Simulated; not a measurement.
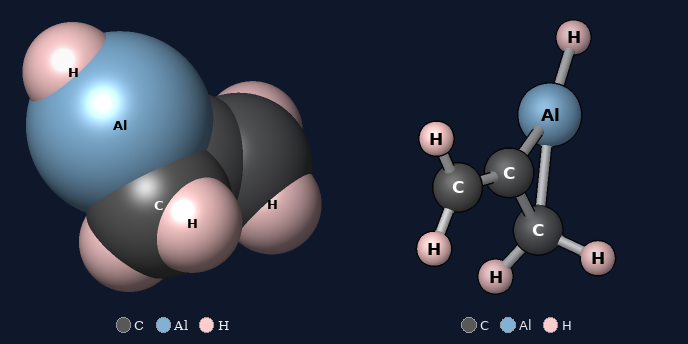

The picture comes from a calculation with the program.

The same structure drawn twice, from different directions.

Q: Count the atoms of each element.

A: C3H5Al, 9 atoms: 3 carbon, 5 hydrogen and 1 aluminium.

Q: How many atoms are distinct by symmetry?

A: 9: 1 C, 1 C, 1 C, 1 Al, 1 H, 1 H, 1 H, 1 H, 1 H.

Timing: the PBE0-D4/def2-TZVP run behind this (9 atoms in its input) took 42 s (wall time) on 2 threads of Arm Neoverse V2. The host was shared, so the time is rough. The program was a development build.
